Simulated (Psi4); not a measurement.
**HF/STO-3G run of C3H5Br (allyl bromide)**

What is the energy change on altering one bond length of C3H5Br (allyl bromide) at HF/STO-3G? The job is set up through a Python script.

The calculation is run with Psi4 1.11.

1 further run of the same task is left out (set aside as unsound or not needed).

## Step 1: Starting point

The species is C3H5Br (9 atoms), meant as a singlet with charge 0. SMILES: `C=CCBr`. The coordinates come from a PBE0-D4/def2-TZVP relaxation. This is one conformer, not always the lowest.

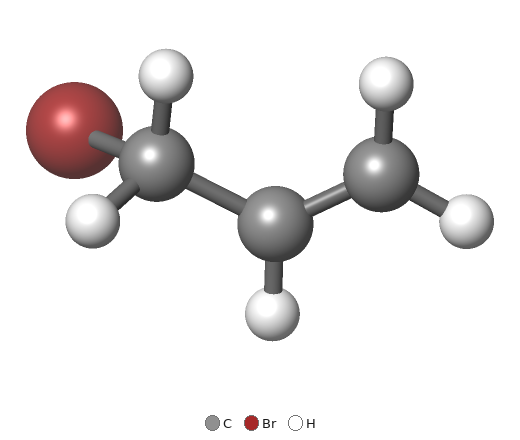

Viewed from a chosen angle; carbon grey, bromine red, hydrogen white.

## Step 2: A single-point energy at HF/STO-3G

Contents of c3h5br.xyz:

```xyz
9
C3H5Br
C     -0.305200     1.320240    -0.458070
C      0.342750     0.164230    -0.422840
C      0.141850    -0.848590     0.635190
Br    -0.595010    -2.504330    -0.115360
H     -0.120070     2.048660    -1.238240
H     -1.044080     1.578130     0.294020
H      1.069630    -0.080720    -1.192280
H     -0.565270    -0.521580     1.394200
H      1.075430    -1.156050     1.103410
```

Contents of c3h5br.py:

```python
import psi4

psi4.set_memory(2200000000)
psi4.set_num_threads(1)
psi4.core.set_output_file('c3h5br.out', False)

with open('c3h5br.xyz') as f:
    atoms = ''.join(f.readlines()[2:])
geom = psi4.geometry('0 1\n' + atoms + 'symmetry c1')

psi4.set_options({
    'reference': 'rhf',
    'puream': True,
    'e_convergence': 1e-09,
    'd_convergence': 1e-08,
    'scf_type': 'pk',
})

energy_value, wavefunction = psi4.energy('scf/STO-3G', return_wfn=True)
print(f'scf/STO-3G energy: {energy_value:.10f} Eh')
```

Started as:

```console
$ python c3h5br.py
```

c3h5br.out:

```text
[...]
  Running in c1 symmetry.
[...]
  Nuclear repulsion =  218.624762310607196
[...]
  Multiplicity = 1
[...]
  Nalpha       = 29
  Nbeta        = 29
[...]
    Number of basis functions: 38
[...]
   @RHF iter   1: -2659.66846591216881   -3.71481e+00   7.45875e-03 DIIS/ADIIS
[...]
   @RHF iter  11: -2659.74619135373177    4.54747e-13   3.24785e-09 DIIS
[...]
    Orbital Energies [Eh]
    ---------------------
    Doubly Occupied:
       1A   -484.450254     2A    -63.177262     3A    -57.727351
       4A    -57.725011     5A    -57.724997     6A    -11.096180
       7A    -11.046744     8A    -11.032301     9A     -9.124952
      10A     -6.876493    11A     -6.863930    12A     -6.863851
      13A     -2.233248    14A     -2.228690    15A     -2.228618
      16A     -2.215809    17A     -2.215809    18A     -1.050596
      19A     -0.936191    20A     -0.796910    21A     -0.730832
      22A     -0.624891    23A     -0.573263    24A     -0.530584
      25A     -0.475519    26A     -0.435115    27A     -0.322972
      28A     -0.303224    29A     -0.300066
[...]
  @RHF Final Energy: -2659.74619135373177
   => Energetics <=
    Nuclear Repulsion Energy =            218.6247623106071956
    One-Electron Energy =               -4152.9185813278545538
    Two-Electron Energy =                1274.5476276635154136
    Total Energy =                      -2659.7461913537317741
[...]
 Multipole Moments:
 ------------------------------------------------------------------------------------
     Multipole            Electronic (a.u.)      Nuclear  (a.u.)        Total (a.u.)
 ------------------------------------------------------------------------------------
 L = 1.  Multiply by 2.5417464519 to convert [e a0] to [Debye]
 Dipole X            :         -3.7556103            4.0200005            0.2643902
 Dipole Y            :        -16.3769419           16.9904968            0.6135549
 Dipole Z            :         -0.7030223            0.9462674            0.2432451
 Magnitude           :                                                    0.7109993
[...]
```

The script printed:

```text
scf/STO-3G energy: -2659.7461913537 Eh
```

It took 2.3 s on 1 thread of AMD EPYC 7B13 (Zen 3), shared host; peak memory 0.19 GiB.

## Step 3: The distorted shape: energy and forces at HF/STO-3G

Contents of c3h5br.xyz:

```xyz
9
C3H5Br
C     -1.082737     2.707447    -0.500346
C      0.342750     0.164230    -0.422840
C      0.141850    -0.848590     0.635190
Br    -0.595010    -2.504330    -0.115360
H     -0.897607     3.435867    -1.280516
H     -1.821617     2.965337     0.251744
H      1.069630    -0.080720    -1.192280
H     -0.565270    -0.521580     1.394200
H      1.075430    -1.156050     1.103410
```

Contents of c3h5br.py:

```python
import psi4

psi4.set_memory(2200000000)
psi4.set_num_threads(1)
psi4.set_output_file('output.dat', False)

with open('c3h5br.xyz') as f:
    atoms = ''.join(f.readlines()[2:])
mol = psi4.geometry('0 1\n' + atoms + 'symmetry c1')

psi4.set_options(dict(basis='STO-3G', reference='rhf', puream=True, e_convergence=1e-09, d_convergence=1e-08, scf_type='pk'))

result, w = psi4.gradient("scf", molecule=mol, return_wfn=True)
psi4.oeprop(w, "WIBERG_LOWDIN_INDICES", "QUADRUPOLE", "LOWDIN_CHARGES")
print('gradient / Eh bohr^-1')
print(result.np.round(6))
print(f'energy = {w.energy():.10f} Eh')
for k, v in sorted(psi4.core.scalar_variables().items()):
    print(f'{k:45s} {v:18.10f}')
```

Started as:

```console
$ python c3h5br.py
```

output.dat:

```text
[...]
  Running in c1 symmetry.
[...]
  Nuclear repulsion =  194.595000902203935
[...]
  Multiplicity = 1
[...]
  Nalpha       = 29
  Nbeta        = 29
[...]
    Number of basis functions: 38
[...]
   @RHF iter   1: -2659.26393600997380   -3.95992e+00   7.59286e-03 ADIIS/DIIS
[...]
   @RHF iter  15: -2659.39152220603000   -3.63798e-12   6.96640e-09 DIIS
[...]
    Orbital Energies [Eh]
    ---------------------
    Doubly Occupied:
       1A   -484.467416     2A    -63.194075     3A    -57.744231
       4A    -57.741826     5A    -57.741795     6A    -11.086274
       7A    -10.992924     8A    -10.975492     9A     -9.141012
      10A     -6.892711    11A     -6.879876    12A     -6.879661
      13A     -2.249612    14A     -2.244988    15A     -2.244811
      16A     -2.231697    17A     -2.231697    18A     -1.016014
      19A     -0.831124    20A     -0.818879    21A     -0.736376
      22A     -0.588400    23A     -0.523295    24A     -0.510782
      25A     -0.438921    26A     -0.321984    27A     -0.314885
      28A     -0.291141    29A     -0.217661
[...]
  @RHF Final Energy: -2659.39152220603000
   => Energetics <=
    Nuclear Repulsion Energy =            194.5950009022039353
    One-Electron Energy =               -4104.8739275809093670
    Two-Electron Energy =                1250.8874044726753709
    Total Energy =                      -2659.3915222060300039
[...]
  -Total Gradient:
     Atom            X                  Y                   Z
    ------   -----------------  -----------------  -----------------
       1       -0.025056691002     0.047467086141    -0.002645611612
       2        0.014840127561    -0.043028613455     0.006878681252
       3        0.001288070026     0.052738351846    -0.006349555670
       4       -0.004072214684    -0.012627427072    -0.001657676116
       5        0.016151375739    -0.034748187646     0.005163702106
       6        0.019949157928    -0.031839269710    -0.001872849080
       7       -0.017794394266     0.029391474119     0.007306209933
       8       -0.001400831395    -0.002110374304    -0.001391223841
       9       -0.003904599890    -0.005243039828    -0.005431676970
[...]
 Multipole Moments:
 ------------------------------------------------------------------------------------
     Multipole            Electronic (a.u.)      Nuclear  (a.u.)        Total (a.u.)
 ------------------------------------------------------------------------------------
 L = 1.  Multiply by 2.5417464519 to convert [e a0] to [Debye]
 Dipole X            :         -2.0079169            2.2224683            0.2145514
 Dipole Y            :        -19.7076996           20.1974815            0.4897820
 Dipole Z            :         -0.6041217            0.8485325            0.2444109
 Magnitude           :                                                    0.5879246
 L = 2.  Multiply by 1.3450342976 to convert [e a0^2] to [Debye ang]
 Quadrupole XX       :        -79.7080082           56.2815236          -23.4264845
 Quadrupole XY       :         20.8306919          -22.6669967           -1.8363049
[...]
```

On the terminal:

```text
gradient / Eh bohr^-1
[[-0.025057  0.047467 -0.002646]
 [ 0.01484  -0.043029  0.006879]
 [ 0.001288  0.052738 -0.00635 ]
 [-0.004072 -0.012627 -0.001658]
 [ 0.016151 -0.034748  0.005164]
 [ 0.019949 -0.031839 -0.001873]
 [-0.017794  0.029391  0.007306]
 [-0.001401 -0.00211  -0.001391]
 [-0.003905 -0.005243 -0.005432]]
energy = -2659.3915222060 Eh
CURRENT ENERGY                                  -2659.3915222060
CURRENT REFERENCE ENERGY                        -2659.3915222060
DD SOLVATION ENERGY                                 0.0000000000
HF KINETIC ENERGY                                2659.6389841011
HF POTENTIAL ENERGY                             -5319.0305063072
HF TOTAL ENERGY                                 -2659.3915222060
HF VIRIAL RATIO                                     1.9999069566
NUCLEAR REPULSION ENERGY                          194.5950009022
ONE-ELECTRON ENERGY                             -4104.8739275809
PCM POLARIZATION ENERGY                             0.0000000000
PE ENERGY                                           0.0000000000
SCF ITERATION ENERGY                            -2659.3915222060
SCF ITERATIONS                                     15.0000000000
SCF TOTAL ENERGY                                -2659.3915222060
TWO-ELECTRON ENERGY                              1250.8874044727
```

Run time: 2.9 s. Hardware: 1 thread of AMD EPYC 7B13 (Zen 3), shared host; peak memory 0.19 GiB.

## Step 4: Outcome

At HF/STO-3G:

```
                                                         quantity           value
                                        first shape: total energy  -2659.74619 Eh
                                       first shape: dipole moment          1.81 D
                                         first shape: HOMO energy        -8.17 eV
                                         first shape: LUMO energy         7.38 eV
                                       first shape: HOMO–LUMO gap        15.54 eV
                                    distorted shape: total energy  -2659.39152 Eh
                                   distorted shape: dipole moment          1.49 D
                                     distorted shape: HOMO energy        -5.92 eV
                                     distorted shape: LUMO energy         5.68 eV
                                   distorted shape: HOMO–LUMO gap        11.60 eV
                        distorted shape: largest force on an atom      2.763 eV/Å
energy change with the C1–C2 bond stretched from 1.326 to 2.917 Å        9.651 eV
```

What this shows: With the C1–C2 bond stretched from 1.326 to 2.917 Å the energy rises by 9.65 eV (223 kcal/mol). The first shape isn't relaxed at this level, so the change isn't measured from a minimum. A restricted reference can't describe the breaking bond well at this length. The minimal basis adds a large error of its own.
